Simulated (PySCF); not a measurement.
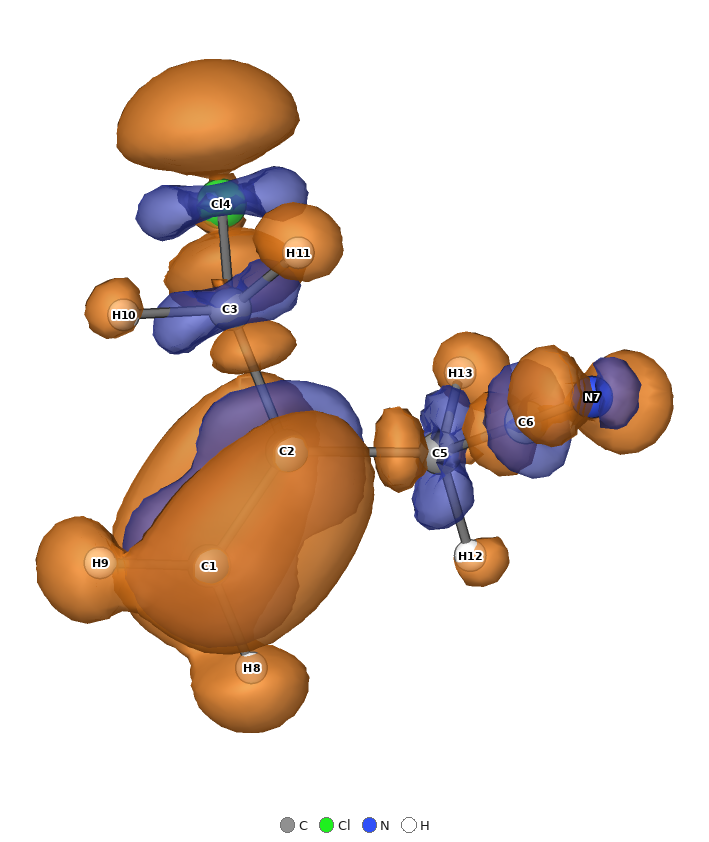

Figure 1: C₅H₆ClN, SMILES `C=C(CCl)CC#N`. Fukui function f⁻ = ρ(N) − ρ(N−1) at fixed geometry, surfaces at ±0.02 e/Å³ (orange positive, blue negative).

Level of theory: PBE0/6-31+G* (PySCF), at a geometry from GFN2-xTB. No frequency check shows the geometry to be a minimum. GFN2-xTB bond lengths at metals and heavier atoms can be off by up to 0.1 Å and shapes distorted, which carries into these values.

Geometry (Å), atoms numbered from 1:

```
C1      -0.0942    2.1902    0.0895
C2      -0.0997    0.8686    0.0261
C3       0.8086    0.0197    0.8537
Cl4      2.0354   -0.7635   -0.2075
C5      -1.0217    0.1037   -0.8929
C6      -2.0154   -0.5966   -0.1159
N7      -2.7901   -1.1441    0.5211
H8      -0.7556    2.7927   -0.5093
H9       0.5715    2.7220    0.7470
H10      1.3577    0.6075    1.5871
H11      0.2660   -0.7903    1.3432
H12     -1.5283    0.7769   -1.5877
H13     -0.4478   -0.6343   -1.4622
```

### Which atoms respond most to the removal of an electron?

f⁻ (Hirshfeld-condensed) is largest on Cl4 (0.23), C1 (0.21) and C2 (0.15); the vertical ionisation energy is 10.32 eV (the stability of the cation's solution wasn't checked). Condensed values hint at sites of electrophilic attack but needn't mark the atom that reacts. Shares this close don't rank the sites. Orbital relaxation makes it negative in places (0.23 e in all).

Cost of the run: 100 s on 1 thread of Intel(R) Xeon(R) Processor (shared host), peak memory 0.72 GiB.
